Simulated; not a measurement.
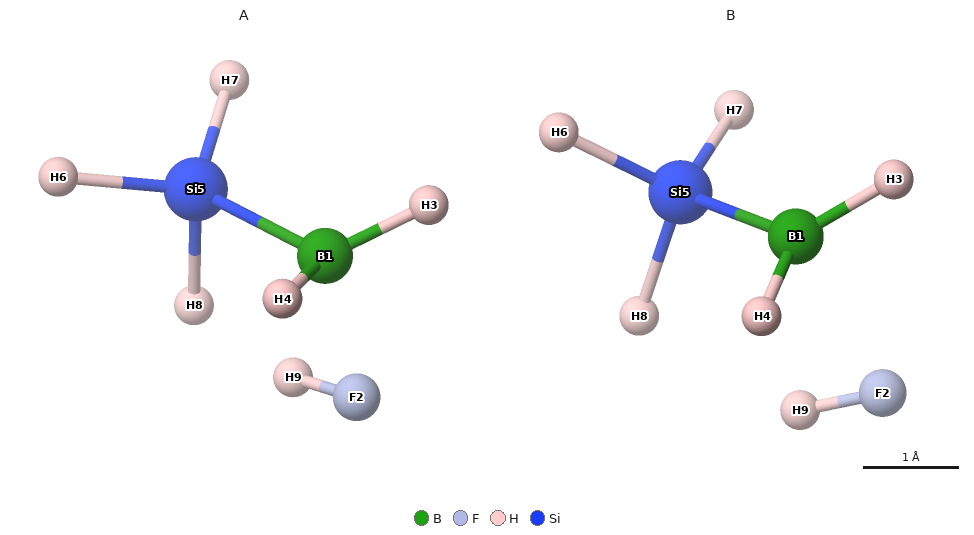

Two geometries of BSiH₆F, drawn at one scale. One is the start of a relaxation, the other its converged end. The picture is a ball-and-stick view, seen from a free direction.

Level of theory: RKS PBE/def2-SVP. Set-up: no spin polarisation; force threshold 0.03 eV/Å; at most 50 steps.

Which geometry has the lower energy?

Structure A is the relaxed one. The run was meant to prepare an end point of a later path (reaction) calculation, from a guessed geometry; whether the relaxed structure still is that end point isn't judged here. Over 11 accepted moves (13 points after the start) the energy falls by 5.39 kcal/mol. The largest force component goes from 0.64 to 0.025 eV/Å. The line search rejected the trial steps at points 7, 10 of the run, counted from 0. The atom that moves furthest after the best rigid fit is F2 (0.70 Å). By element the largest moves are F 0.70 Å, H 0.56 Å, B 0.31 Å, Si 0.04 Å. Near-neighbour distances that change, for instance: B1–F2 2.513 → 1.791 Å, B1–Si5 1.972 → 2.036 Å, F2–H9 0.934 → 0.987 Å, Si5–H8 1.526 → 1.567 Å. Among the angles between lasting bonds that change: B1–Si5–H8 107.8° → 98.8°, B1–Si5–H6 112.0° → 119.9°, H3–B1–Si5 123.1° → 117.5°. The run took 29 s on 1 thread of Arm Neoverse V1 (shared host), peak memory 0.13 GiB.
